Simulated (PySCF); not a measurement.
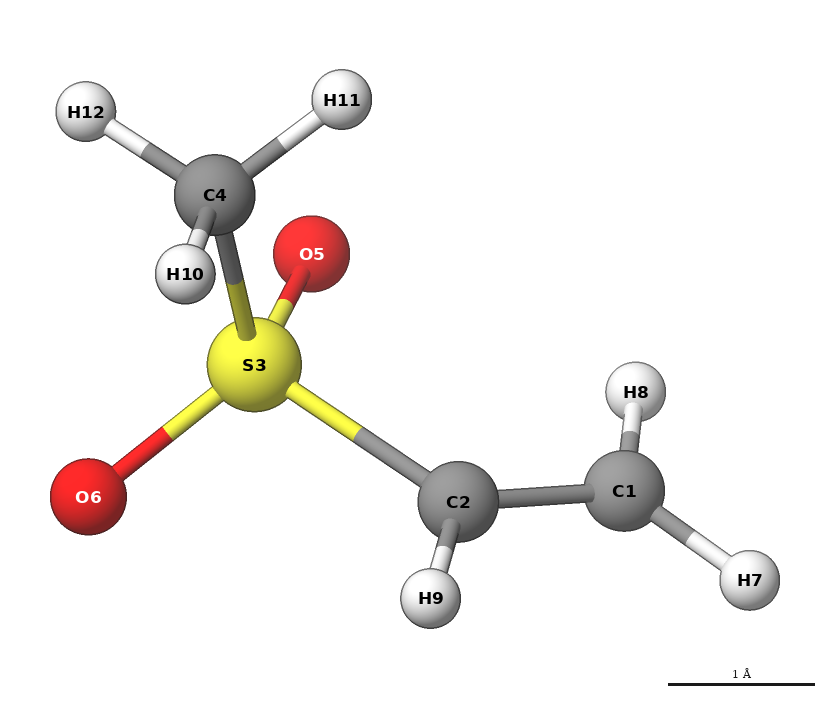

The view is orthographic, and the bar gives the scale. The computed structure is the end point of a PBE0-D3(BJ)/def2-SVP optimisation. No frequency run is at hand to confirm it as a minimum.

Write Cartesian coordinates in Å in the frame of the picture: x to the right, y up, z towards the viewer, origin at the mean of the atomic positions.

```xyz
12
C3H6O2S
C    1.78  -0.88  -0.61
C    0.64  -0.95   0.07
S   -0.76  -0.01  -0.48
C   -1.03   1.16   0.84
O   -0.37   0.75  -1.66
O   -1.90  -0.92  -0.51
H    2.65  -1.49  -0.34
H    1.86  -0.20  -1.46
H    0.45  -1.62   0.92
H   -1.24   0.61   1.77
H   -0.16   1.81   0.93
H   -1.92   1.73   0.54
```

The PBE0-D3(BJ)/def2-SVP geometry optimisation behind this (12 atoms in its input) took 38 s of wall time on one thread (processor not recorded).
